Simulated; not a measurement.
# MgI2/MgI2 (1T bilayer): band gap by G0W0 on PBE

Wanted: the gap of MgI2/MgI2 (1T bilayer) with a many-body correction, and the time that it takes.

Calculated with an electronic-structure code; PBE, then G0W0 on it, plane waves, PAW.

### 1. Set-up

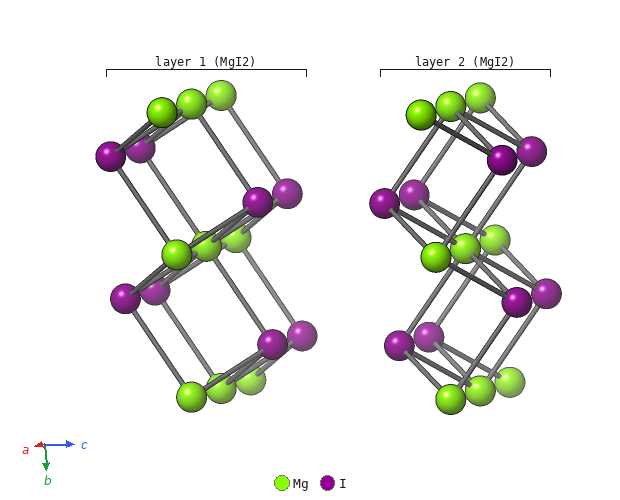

The cell as given, from the side, with the c axis across the page (magnesium green, iodine purple). 2×2×1 cells are drawn. Some periodic images of atoms are drawn too.

The cell holds 6 atoms: 2 Mg and 4 I. Its edges and angles: a = 4.210 Å, b = 4.210 Å, c = 47.000 Å, α = 90.0°, β = 90.0°, γ = 120.0°. Regions: layer 1 (MgI2), 3 atoms (1 Mg and 2 I); layer 2 (MgI2), 3 atoms (1 Mg and 2 I). Vacuum lies along c.

The start is a generated structure, not a measured one. At the settings of the band run the largest force is still 0.09 eV/Å. Spin-orbit coupling is left out unless a step names it. The default PAW set here is soft_2. Its files were made with PBE. The Coulomb interaction is cut off across the vacuum.

### 2. Relaxation

The structure is relaxed first.

This step: DFT, PBE-D3(BJ), plane waves, PAW.

The input, input.yaml:

```yaml
crystal:
  lattice:
    - [4.21, 0.0, 0.0]
    - [-2.105, 3.6459669499, 0.0]
    - [0.0, 0.0, 47.0]
  atoms:
    - { symbol: Mg, position: [0.0, 0.0, 0.4304255319] }
    - { symbol: I, position: [0.3333333333, 0.6666666667, 0.4659574468] }
    - { symbol: I, position: [0.6666666667, 0.3333333333, 0.3948936171] }
    - { symbol: Mg, position: [0.0, 0.0, 0.5695744681] }
    - { symbol: I, position: [0.6666666667, 0.3333333333, 0.6051063829] }
    - { symbol: I, position: [0.3333333333, 0.6666666667, 0.5340425532] }
  periodic: [true, true, false]
kpoints:
  mp_grid: { grid: [6, 6, 1] }
hamiltonian:
  xc: pbe
  dispersion: d3bj
scf:
  occupations: { method: fermi_dirac, width: 0.02 }
relax:
  f_tol: 0.01
  max_steps: 100
  cell: {}
```

Run with:

```sh
$ dft run input.yaml --threads 4 --pin off --max-ram 17510MiB --backend cpu --events-out ev --progress --plain --runs-dir out
```

Numbers of over 12 decimals in the logs are rounded to 6 here.

The log of the run:

```text
Engine: dft, aarch64-unknown-linux-gnu
Pseudopotentials: kind: paw
Pseudopotential: Mg, paw, valence charge 10, recommended cutoff 420 eV (normal), Mg.paw
Pseudopotential: I, paw, valence charge 17, recommended cutoff 420 eV (normal), I.paw
Functional definition: PBE
  parameter kappa = 0.804
  parameter beta = 0.066725
  exchange = pbe_x(kappa = kappa, mu = beta*pi^2/3)
  correlation = pbe_c(beta = beta)
Crystal: 6 atoms, lattice volume = 721.427 Å³
Basis set: ecut = 420 eV, 13939 PW (Γ), exchange–correlation on 60×60×640 points (8 copies of the dense FFT grid, shifted against one another)
Bands: 53, of which v1, the nominal top of the filled ones, is band 44 counted from 1 (43 counted from 0)
Symmetry: 12 space group operations
Space group: P-6m2 (ITA 187), of the structure as read, at distance tolerance 9.0e-5 Å
k-points: 7 of 36 (time reversal used)
Non-local potential: Mg, projectors of the file, l = 0: 3, l = 1: 2, l = 2: 1
Non-local potential: I, projectors of the file, l = 0: 2, l = 1: 2, l = 2: 2, l = 3: 2
PAW form: soft (Blöchl's): semilocal exchange-correlation on the pseudo side does not see the compensation charge
PAW one-centre angular grid: Mg, 110 points (default); XC on 64 Gauss nodes
PAW one-centre angular grid: I, 590 points (default); XC on 64 Gauss nodes
Initial density: superposition of atomic densities (neutral atoms: chi_scale 0, normalization atom), corrected by the library's trained network
Initial wavefunctions: pseudopotential atomic-orbital guess
Functional: x = pbe(κ = 0.804, μ = 0.219515), c = pbe(β = 0.066725)
SCF iter   1: F=—  HF=-33906.676252 eV  |F-HF|=—  |Δ(HF+E_count)|=         —  Δρ=6.22e-4  dr2=1.09e-2  ethr=1.77e-3  ⟨swp⟩=23.4  Hψ=2670  notcnv=0  defer=4
preconditioner: auto → Resta (q_TF=auto, 1.921 Å⁻¹)  ε∞=1.6  [insulator: Δε(μ)=2.900 eV  Ē_g=9.857 eV  σ=0.020 eV  W_gap=1.00  n_scr=106 (ndim 8)  ℏωp=7.8 eV  f_vac=0.710  D(μ)=0.00/eV (n_scr^D=0)  ε∞_Penn≈1.6  vacuum switching on, ρ_ref=7.0e-3 e/Å³]
SCF iter   2: F=—  HF=-33906.672351 eV  |F-HF|=—  |Δ(HF+E_count)|=   3.90e-3  Δρ=3.37e-4  dr2=2.73e-3  ethr=1.24e-5  ⟨swp⟩=6.0  Hψ=1120  notcnv=0  defer=25
SCF iter   3: F=—  HF=-33906.672142 eV  |F-HF|=—  |Δ(HF+E_count)|=   2.09e-4  Δρ=1.81e-4  dr2=2.88e-4  ethr=3.11e-6  ⟨swp⟩=3.0  Hψ=491  notcnv=0  defer=25
SCF iter   4: F=—  HF=-33906.672430 eV  |F-HF|=—  |Δ(HF+E_count)|=   2.88e-4  Δρ=6.77e-5  dr2=6.12e-5  ethr=3.28e-7  ⟨swp⟩=3.4  Hψ=672  notcnv=0  defer=25
SCF iter   5: F=—  HF=-33906.672297 eV  |F-HF|=—  |Δ(HF+E_count)|=   1.32e-4  Δρ=2.31e-5  dr2=2.90e-6  ethr=6.95e-8  ⟨swp⟩=2.9  Hψ=485  notcnv=0  defer=25
SCF iter   6: F=—  HF=-33906.672303 eV  |F-HF|=—  |Δ(HF+E_count)|=   5.71e-6  Δρ=6.10e-6  dr2=1.94e-7  ethr=3.29e-9  ⟨swp⟩=3.0  Hψ=674  notcnv=0  defer=25
SCF iter   7: F=-33906.672304 eV  HF=-33906.672303 eV  |F-HF|=2.04e-7  |Δ(HF+E_count)|=   1.50e-7  Δρ=1.53e-6  dr2=1.31e-8  ethr=1.14e-10  ⟨swp⟩=7.0  Hψ=1356  notcnv=0
SCF 1 converged in 7 iterations: F = -33906.672304 eV  dr2 = 1.31e-8
  greatest PAW one-centre occupation: 1.000 electrons in one spin orbital (limit 2), on the Mg atom at site 3 (counted from 0), in its partial waves of l = 0
relax step   1: F+E_penalty+E_count = -33906.67230356 eV  Δ(F+E_penalty+E_count) = +0.000e0 eV  max|allowed force component| = 1.489e0 eV/Å  Δτ_max = 0.0000 Å  P = -1.928 N/m  Ω = 721.427 Å³  fix = [c, alpha, beta]  reactions: c -0.000 N/m  (7 SCF iters, dr2 threshold 1.00e-7 eV, accepted)
[...]
relax step   2: F+E_penalty+E_count = -33906.95745030 eV  Δ(F+E_penalty+E_count) = -2.851e-1 eV  max|allowed force component| = 2.676e-1 eV/Å  Δτ_max = 0.1976 Å  P = -0.232 N/m  Ω = 719.055 Å³  energy of the carried Pulay correction = +5.706e-5 eV  fix = [c, alpha, beta]  reactions: c -0.000 N/m  (6 SCF iters, dr2 threshold 6.00e-7 eV, accepted)
[...]
relax step   3: F+E_penalty+E_count = -33907.07841898 eV  Δ(F+E_penalty+E_count) = -1.210e-1 eV  max|allowed force component| = 1.654e-1 eV/Å  Δτ_max = 0.1949 Å  P = -0.648 N/m  Ω = 706.702 Å³  energy of the carried Pulay correction = +3.572e-4 eV  fix = [c, alpha, beta]  reactions: c -0.000 N/m  (7 SCF iters, dr2 threshold 6.00e-7 eV, accepted)
[...]
relax step   4: F+E_penalty+E_count = -33907.12326492 eV  Δ(F+E_penalty+E_count) = -4.485e-2 eV  max|allowed force component| = 1.836e-1 eV/Å  Δτ_max = 0.1459 Å  P = -0.235 N/m  Ω = 693.537 Å³  energy of the carried Pulay correction = +6.828e-4 eV  fix = [c, alpha, beta]  reactions: c -0.000 N/m  (7 SCF iters, dr2 threshold 6.00e-7 eV, accepted)
[...]
relax step   5: F+E_penalty+E_count = -33907.14332875 eV  Δ(F+E_penalty+E_count) = -2.006e-2 eV  max|allowed force component| = 2.414e-2 eV/Å  Δτ_max = 0.1344 Å  P = +0.049 N/m  Ω = 693.511 Å³  energy of the carried Pulay correction = +6.835e-4 eV  fix = [c, alpha, beta]  reactions: c +0.000 N/m  (7 SCF iters, dr2 threshold 6.00e-7 eV, accepted)
[...]
relax step   6: F+E_penalty+E_count = -33907.14401473 eV  Δ(F+E_penalty+E_count) = -6.860e-4 eV  max|allowed force component| = 1.971e-3 eV/Å  Δτ_max = 0.0285 Å  P = -0.024 N/m  Ω = 693.377 Å³  energy of the carried Pulay correction = +6.868e-4 eV  fix = [c, alpha, beta]  reactions: c -0.000 N/m  (7 SCF iters, dr2 threshold 3.64e-8 eV, accepted)
[...]
relax step   7: F+E_penalty+E_count = -33907.14331094 eV  Δ(F+E_penalty+E_count) = +7.038e-4 eV  max|allowed force component| = 2.001e-3 eV/Å  Δτ_max = 0.0000 Å  P = -0.023 N/m  Ω = 693.377 Å³  fix = [c, alpha, beta]  reactions: c -0.000 N/m  stress off target by 2.31e-2 N/m on what of the cell is left free  SCF on the basis re-selected at this cell (its energy is not comparable with the rows above)  (6 SCF iters)
basis re-selected at this cell: Δ(F+E_penalty+E_count) = +7.038e-4 eV, ΔP = +0.001 N/m vs the last step (what re-selecting the basis moved, of the pressure what is left beyond the Pulay correction that the steps carried, after the strain that the cell walked since its last selection, with what the two solves' SCF thresholds leave and, on support functions, any second-order correction that the steps lacked; it is no m [...]
SCF converged after 6 iterations
Free energy (F): -33907.143311 eV
Harris-Foulkes:  -33907.143311 eV  (|F-HF|=5.09e-11)
Internal energy: -33907.143311 eV  (E = F + TS)
E sigma→0 (E₀):  -33907.143311 eV
Fermi energy:    -4.566673 eV
--- Per-component energies (eV) ---
  E_band       = -3232.254337
  E_kinetic    = 907.985531
  E_local      = -348100.646777  (includes V_loc(G=0)·N_el)
  E_nonlocal   = -171.195809
  E_hartree    = 173224.352667
  E_xc         = -570.461976
  E_vxc        = -589.521972  (∫ρ·V_xc dr)
  E_paw        = -19852.630879  (= ΣΔE_a)
  E_vpaw       = -1727.579972  (= ΣTr[D̂ρ^β])
  E_aug_tail   = -0.000071  (compensation charges beyond the density's cutoff)
  E_ewald      = 160657.016040
  E_disp       = -1.562037  (pairwise vdW)
  E_smearing   = -0.000000  (= −TS)
  E_closure    = -0.000000  (closes the sum)
  Σ components = -33907.143311   (vs F -33907.143311, Δ=0.00e0)
--- Forces (eV/Å), atoms counted from 1 ---
  atom   1  Mg     0.00000000    -0.00000000    -0.00200094
  atom   2  I      0.00000000    -0.00000000    -0.00171299
  atom   3  I     -0.00000000     0.00000000    -0.00044880
  atom   4  Mg     0.00000000    -0.00000000     0.00200094
  atom   5  I     -0.00000000     0.00000000     0.00044880
  atom   6  I      0.00000000    -0.00000000     0.00171299
  max |Σ_I F_I| component: 6.51e-19 eV/Å
--- 2D stress c σ (N/m, compression-positive) ---
       -0.023127       0.000000       0.000000
        0.000000      -0.023127       0.000000
        0.000000       0.000000       0.000000
  P = ½ c Tr σ = -0.0231 N/m
--- Relaxed structure (6 steps of the walk, 6 accepted, 1 SCFs on fresh bases) ---
  F+E_penalty+E_count = -33907.14331094 eV   max|allowed force component| = 2.001e-3 eV/Å   (the final SCF, on the basis selected at the relaxed cell)
  cell:  # Å, volume = 693.3771 Å³
    - [4.127343, 0.0, 0.0]
    - [-2.063671, 3.574384, 0.0]
    - [0.0, 0.0, 47.0]
  atoms:
    - { symbol: Mg, position: [0, 0, 0.420163] }
    - { symbol: I, position: [0.333333, 0.666667, 0.455924] }
    - { symbol: I, position: [0.666667, 0.333333, 0.384371] }
    - { symbol: Mg, position: [0, 0, 0.579837] }
    - { symbol: I, position: [0.666667, 0.333333, 0.615629] }
    - { symbol: I, position: [0.333333, 0.666667, 0.544076] }
```

It took 40 s on 4 threads of Arm Neoverse V1, shared host; peak memory 1.1 GiB; 2.6 min of CPU time.

Relaxation path:

```tsv
step	energy less that of the first step (eV)	largest force component (eV/Å)	volume (Å³)
1	0.0000	1.4894	721.43
2	-0.2851	0.2676	719.05
3	-0.4061	0.1654	706.70
4	-0.4510	0.1836	693.54
5	-0.4710	0.0241	693.51
6	-0.4717	0.0020	693.38
7*	-0.4710	0.0020	693.38
```

Relaxation steps marked * repeat the geometry before them on a plane-wave basis chosen anew for their cell, so energy and pressure can jump there.

The run keeps the 12 symmetry operations that it works with, so distortions that break them were not tested.

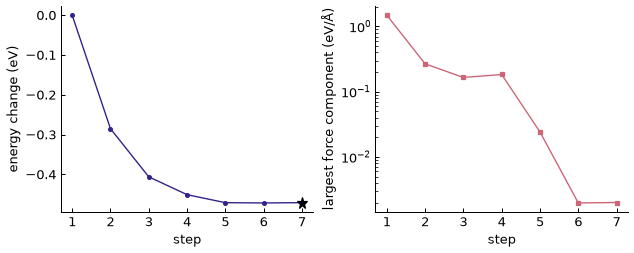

Energy and largest force along the relaxation. Stars mark steps on a basis chosen anew.

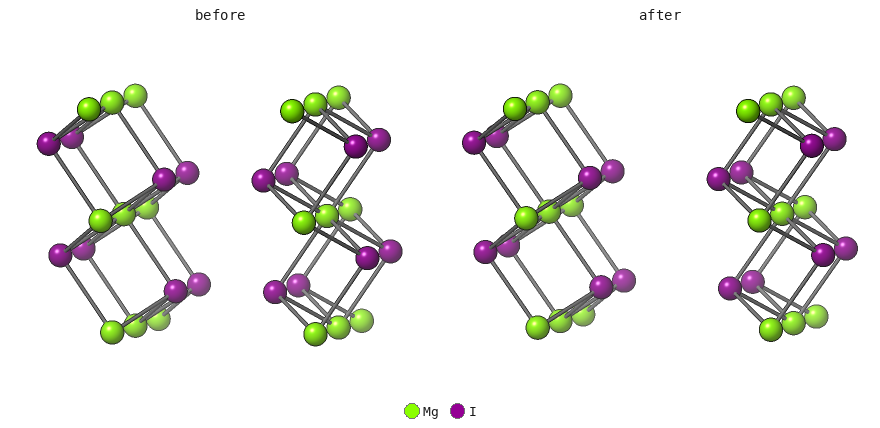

The structure before and after the relaxation, drawn at the same scale.

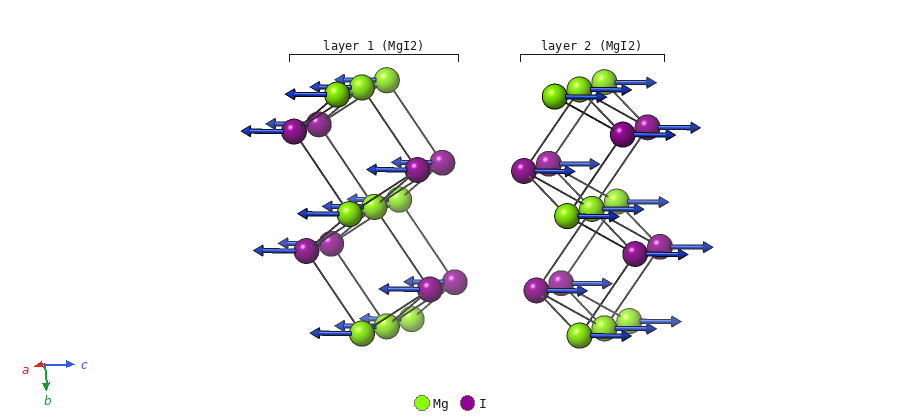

Displacements in the relaxation, exaggerated, measured against the changing cell; the longest in the cell stands for 0.49 Å. 2×2×1 cells are drawn. Some periodic images of atoms are drawn too.

```tsv
cell as run	before	after	change
a (Å)	4.210	4.127	-2.0 %
b (Å)	4.210	4.127	-2.0 %
```

The atoms that moved most (Å, along periodic axes as changes of fractional coordinates times the final cell, across vacuum about the mean position):

```tsv
atom	dx	dy	dz	length
I3	0.000	0.000	-0.495	0.495
I5	0.000	0.000	0.495	0.495
Mg1	0.000	0.000	-0.482	0.482
Mg4	0.000	0.000	0.482	0.482
I6	0.000	0.000	0.472	0.472
I2	0.000	0.000	-0.472	0.472
```

Final coordinates:

```cif
data_structure
_symmetry_space_group_name_H-M 'P 1'
_symmetry_Int_Tables_number 1
_cell_length_a 4.1273
_cell_length_b 4.1273
_cell_length_c 47.0000
_cell_angle_alpha 90.000
_cell_angle_beta 90.000
_cell_angle_gamma 120.000
_cell_volume 693.38
loop_
_atom_site_label
_atom_site_type_symbol
_atom_site_fract_x
_atom_site_fract_y
_atom_site_fract_z
_atom_site_occupancy
Mg1 Mg 0.00000 0.00000 0.42016 1
I2 I 0.33333 0.66667 0.45592 1
I3 I 0.66667 0.33333 0.38437 1
Mg4 Mg 0.00000 0.00000 0.57984 1
I5 I 0.66667 0.33333 0.61563 1
I6 I 0.33333 0.66667 0.54408 1
```

### 3. Bands along the symmetry lines

Levels along a band path and on the mesh show where this functional puts the band edges.

This step: DFT, PBE, plane waves, PAW.

The cell differs from the one that the last finished run ended in (c 47.000 → 44.900 Å).

The input, input.yaml:

```yaml
crystal:
  lattice:
    - [4.1273425794, 0.0, 0.0]
    - [-2.0636712897, 3.5743835239, 0.0]
    - [0.0, 0.0, 44.9]
  atoms:
    - { symbol: Mg, position: [0.0, 0.0, 0.4164287295] }
    - { symbol: I, position: [0.3333333333, 0.6666666667, 0.4538628034] }
    - { symbol: I, position: [0.6666666667, 0.3333333333, 0.3789632776] }
    - { symbol: Mg, position: [0.0, 0.0, 0.5835712705] }
    - { symbol: I, position: [0.6666666667, 0.3333333333, 0.6210367224] }
    - { symbol: I, position: [0.3333333333, 0.6666666667, 0.5461371966] }
  periodic: [true, true, false]
kpoints:
  mp_grid: { grid: [6, 6, 1] }
  band_path:
    path:
      - [0, 0, 0]
      - [0.5, 0, 0]
      - [0.3333333333333, 0.3333333333333, 0]
      - [0, 0, 0]
    npoints: 10
hamiltonian:
  xc: pbe
scf:
  occupations: { method: fermi_dirac, width: 0.02 }
  n_extra_bands: 6
output:
  eigenvalues: true
  forces: true
  stress: true
  write_density: true
  write_potential: true
  elf: true
  volumetric_format: npy
```

The log of the run:

```text
[...]
Crystal: 6 atoms, lattice volume = 662.396 Å³
Basis set: ecut = 420 eV, 12787 PW (Γ), exchange–correlation on 60×60×640 points (8 copies of the dense FFT grid, shifted against one another)
Bands: 50, of which v1, the nominal top of the filled ones, is band 44 counted from 1 (43 counted from 0)
Symmetry: 12 space group operations
[...]
k-points: 7 of 36 (time reversal used)
[...]
SCF iter   1: F=—  HF=-33905.584336 eV  |F-HF|=—  |Δ(HF+E_count)|=         —  Δρ=5.52e-4  dr2=5.57e-3  ethr=1.77e-3  ⟨swp⟩=22.7  Hψ=2417  notcnv=0
[...]
SCF iter   6: F=-33905.581259 eV  HF=-33905.581259 eV  |F-HF|=5.21e-7  |Δ(HF+E_count)|=   3.53e-6  Δρ=2.90e-6  dr2=5.47e-8  ethr=1.14e-10  ⟨swp⟩=25.7  Hψ=3557  notcnv=0
SCF 1 converged in 6 iterations: F = -33905.581259 eV  dr2 = 5.47e-8
[...]
NSCF: frozen V_eff on 31 k-points
WARN: The input density's exchange-correlation potential varies sharply where the density is thin. Do not read a vacuum level from v_tot or v_xc, or from such a field of the output density. On a cell that repeats whose density bears no net charge and no dipole along the vacuum's axis use v_es (v_loc + v_h of the components); under efield.dipole_correction with no amplitude use v_es + v_field, which holds any external [...]
SCF converged after 6 iterations
Free energy (F): -33905.581259 eV
[...]
Internal energy: -33905.581259 eV  (E = F + TS)
E sigma→0 (E₀):  -33905.581259 eV
Fermi energy:    -4.566605 eV
[...]
--- Forces (eV/Å), atoms counted from 1 ---
  atom   1  Mg     0.00000000     0.00000000    -0.01789231
  atom   2  I      0.00000000     0.00000000     0.01398031
  atom   3  I     -0.00000000    -0.00000000    -0.09281540
  atom   4  Mg    -0.00000000     0.00000000     0.01789231
  atom   5  I     -0.00000000    -0.00000000     0.09281540
  atom   6  I     -0.00000000     0.00000000    -0.01398031
  max |Σ_I F_I| component: 2.43e-17 eV/Å
--- 2D stress c σ (N/m, compression-positive) ---
        1.824803       0.000000       0.000000
        0.000000       1.824803       0.000000
        0.000000       0.000000       0.000000
  P = ½ c Tr σ = 1.8248 N/m
--- Band table (eV; the first three rows and the last of 7) ---
  k-point 0: bands = [... 40 lower, -6.3600, -6.3600, -6.3265, -6.3265, -2.3752, -1.9879 (-1.9879°), -1.4325 (-1.4325°), -1.3437 (-1.3437°), ... 2 higher]
  k-point 1: bands = [... 40 lower, -6.8980, -6.7168, -6.4573, -6.4191, -1.6746, -1.4574 (-1.4574°), -0.8951 (-0.8951°), -0.7010 (-0.7011°), ... 2 higher]
  k-point 2: bands = [... 40 lower, -7.1577, -6.7701, -6.7163, -6.6735, -2.3228, -2.1833, -1.0221, -0.6789 (-0.6789°), ... 2 higher]
  k-point 6: bands = [... 40 lower, -7.4390, -7.1954, -7.1440, -6.9081, -2.0621, -1.7986, -0.3062, -0.1533, ... 2 higher]
  ° read free of the cell's end (the report's vacuum.weakly_bound_levels)
```

It took 22 s on 4 threads; peak memory 1.5 GiB.

In the SCF lines HF is the Harris–Foulkes energy and dr2 the Hartree energy of the density residual, in eV; the loop may stop once dr2 is under the threshold and the program's other checks hold. Hψ counts applications of the Hamiltonian.

This step gave:

```yaml
filled_bands: 44
gap: 3.524 eV
valence_top_at: Γ
conduction_bottom_at: M
least_direct_gap: 3.951 eV
cell_height: 44.90 Å
thickness_between_outer_atoms: 10.87 Å
ionisation_potential_top_face: 6.327 eV
electron_affinity_top_face: 2.803 eV
```

Over mesh and path the gap is 3.524 eV, from k = Γ to k = (0.500, 0.000, 0.000). The least direct gap found is 3.951 eV, at k = Γ. The program's warnings for this run: xc potential rough in thin density.

Electronic bands along the path, in eV, zero at the top of the highest nominally filled band:

```tsv
point	band 41	band 42	band 43	band 44	band 45	band 46	band 47	band 48
Γ	-0.03	-0.03	0.00	0.00	3.95	4.34	4.89	4.98
M	-0.94	-0.59	-0.52	-0.48	3.52	3.71	5.30	5.40
K	-1.11	-0.87	-0.82	-0.58	4.26	4.53	6.02	6.17
Γ	-0.03	-0.03	0.00	0.00	3.95	4.34	4.89	4.98
```

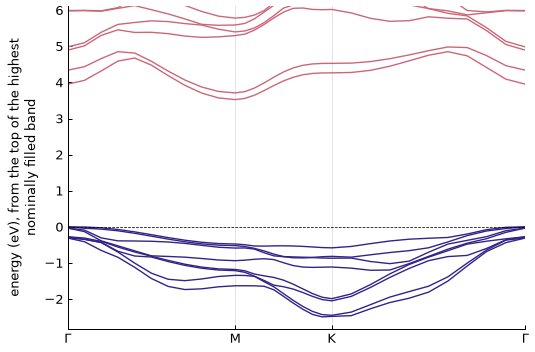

Electronic bands along the path; lines of filled and empty bands in two colours.

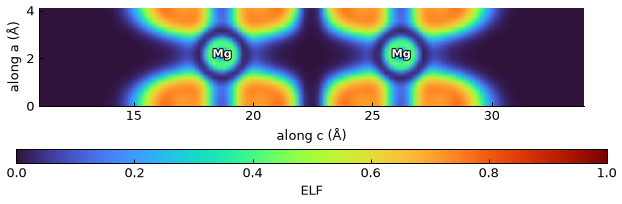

ELF in the ca plane at fractional y = 0.000, with atoms of Mg within 0.2 Å of it. It is the smooth field of the valence electrons, not physical close to the nuclei. The map starts off the cell's origin, so that atoms lie inside it. The far vacuum is left out of the map.

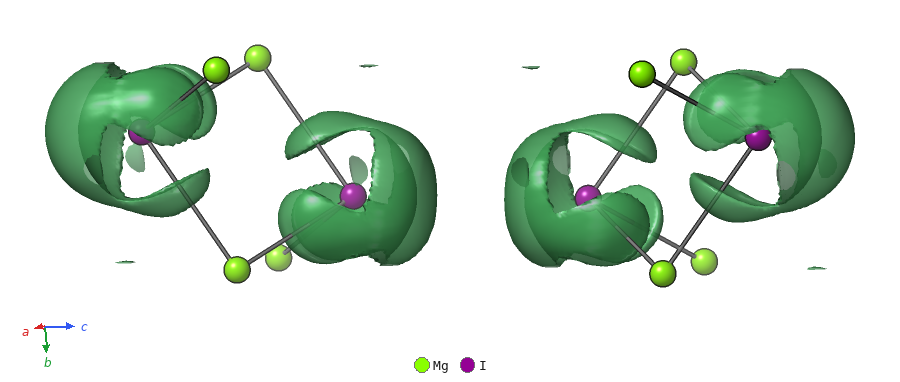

Surface of ELF = 0.75.

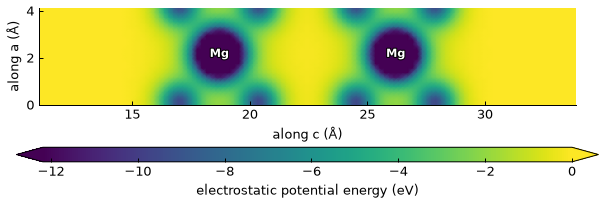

Electrostatic potential energy in the ca plane at fractional y = 0.000, with atoms of Mg within 0.2 Å of it. With pseudopotentials it is smooth inside the atoms' cores, unlike the true potential. The map starts off the cell's origin, so that atoms lie inside it. The far vacuum is left out of the map.

(Part 1 of 2 ends here.)

[Paths, hosts, dates, memory and timing lines, banners, echoed tables and standing remarks are left out of the program output.]

[Logs are printed without paths, hosts, clocks, repeated set-up lines and the standing remarks that a program may print on its own settings, such as how far it seeks lower states.]

[Runs of the session that timed out or met a known fault of the program may be left out.]

[Cells called generated may have been cut or substituted from an entry of the Crystallography Open Database or the Materials Project.]

[Hosts, paths, dates, database ids (printed as entryN), source tags and the programs' standing remarks are cut or masked in the printed files.]
